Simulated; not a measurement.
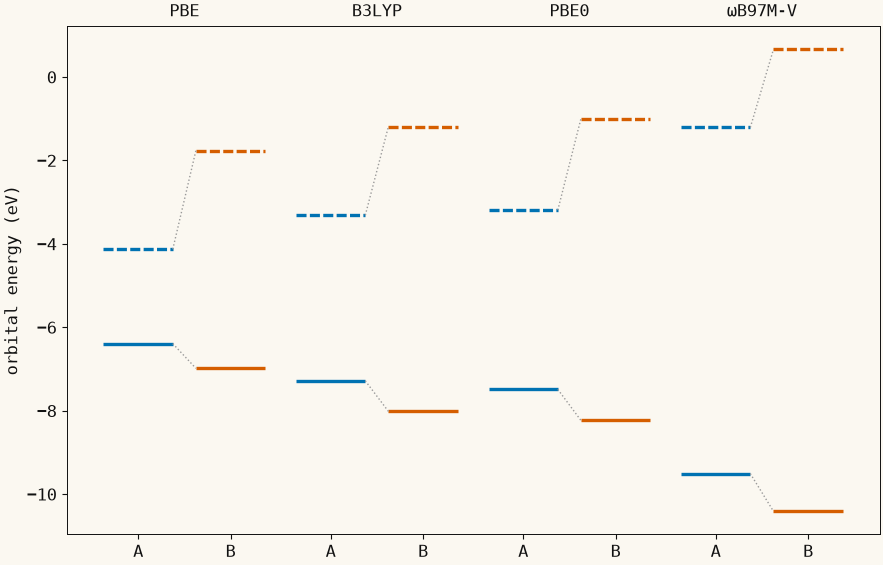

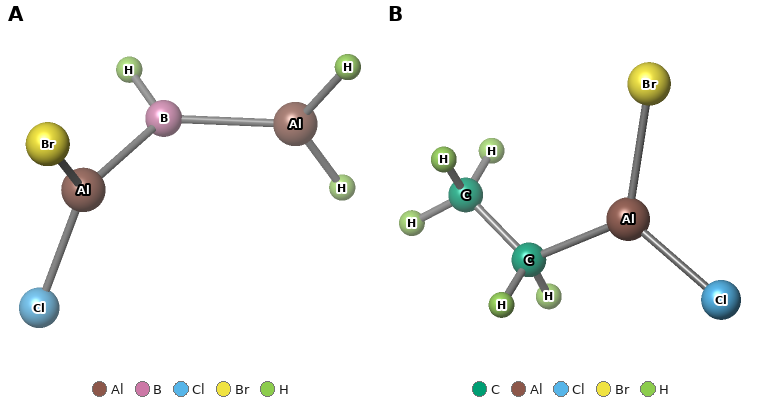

One change: A, Al₂BH₃BrCl (SMILES [AlH2][BH][Al]([Cl])[Br]), becomes B, C₂H₅AlBrCl (SMILES C[CH2][Al]([Cl])[Br]). AlBH₃ (bound through B) on Al is replaced by C₂H₅. HOMO (solid) and LUMO (dashed) computed in def2-TZVPP at PBE0-D4/def2-TZVP geometries, both minima by their frequencies, gas phase. Empty levels above zero depend strongly on the basis.

Question: What does the change do to HOMO and LUMO?

Answer: PBE: the HOMO falls by 0.59 eV, the LUMO rises by 2.36 eV, and the separation goes from 2.26 to 5.22 eV. B3LYP: the HOMO falls by 0.73 eV, the LUMO rises by 2.12 eV, and the separation goes from 3.97 to 6.83 eV. PBE0: the HOMO falls by 0.75 eV, the LUMO rises by 2.19 eV, and the separation goes from 4.30 to 7.23 eV. ωB97M-V: the HOMO falls by 0.90 eV, the LUMO rises by 1.87 eV, and the separation goes from 8.30 to 11.07 eV.

Question: Do the functionals agree on the effect?

Answer: They agree on the direction for both levels; the HOMO shift lies between −0.90 and −0.59 eV and the LUMO shift between 1.87 and 2.36 eV, while the separations themselves differ by up to 6.0 eV between functionals.

Caveats: one conformer of each flexible molecule.
